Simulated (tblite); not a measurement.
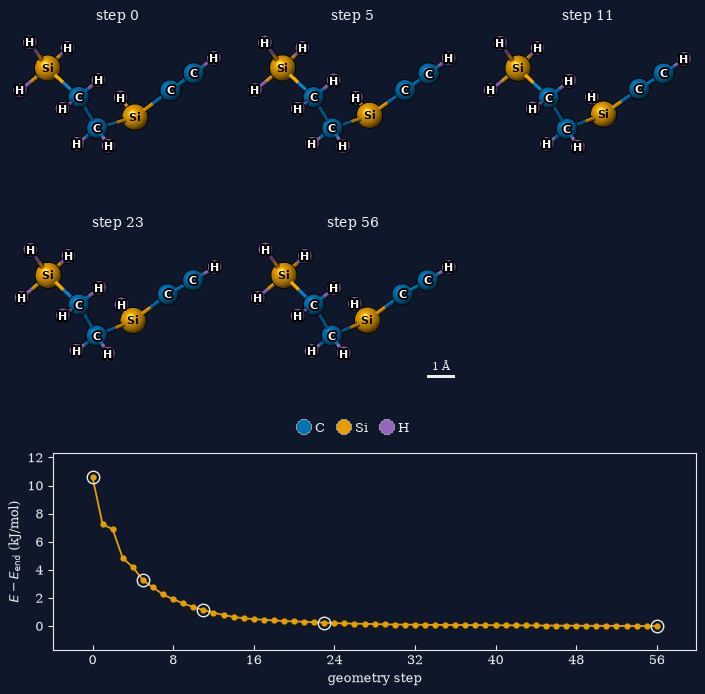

Frames of a relaxation of C4H9Si2 (multiplicity 2), marked on the history of the run. The picture is a ball-and-stick view, seen face on.

These are results of GFN2-xTB geometry optimisation, gas phase (tblite), not measurements. 

Q: Describe the path.

A: The largest move after the best rigid fit is that of a Si atom, 0.17 Å. By element the largest moves are Si 0.17 Å, C 0.16 Å, H 0.11 Å. Some distances before and after: H–Si 1.492 → 1.459 Å, C–Si 1.851 → 1.827 Å, C–Si 1.876 → 1.896 Å, C–C 1.550 → 1.533 Å. Among the angles between lasting bonds that change: C–Si–H 109.3° → 116.5°, C–C–Si 179.3° → 173.5°, Si–C–C 118.0° → 113.1°. The energy falls by 10.6 kJ/mol in 56 geometry steps. From step 0 to 5: a Si atom moves most (0.07 Å), energy −7.32 kJ/mol. From step 5 to 11: a C atom moves most (0.06 Å), energy −2.13 kJ/mol. From step 11 to 23: a C atom moves most (0.07 Å), energy −0.90 kJ/mol. From step 23 to 56: an H atom moves most (0.07 Å), energy −0.24 kJ/mol.

```tsv
step	E − E(0), kJ/mol
0	0.00
1	-3.35
2	-3.70
3	-5.76
4	-6.39
5	-7.32
6	-7.83
7	-8.34
8	-8.68
9	-8.98
10	-9.23
12	-9.64
15	-10.03
17	-10.14
20	-10.26
22	-10.31
25	-10.40
27	-10.43
29	-10.47
32	-10.49
34	-10.51
37	-10.52
39	-10.53
41	-10.54
44	-10.55
46	-10.56
49	-10.57
51	-10.58
54	-10.58
56	-10.59
```

The GFN2-xTB geometry optimisation behind this (15 atoms in its input) needed 0.36 s of wall time on one thread of Arm Neoverse V1, with a peak memory of 0.18 GiB. The host was shared, so the time is rough.
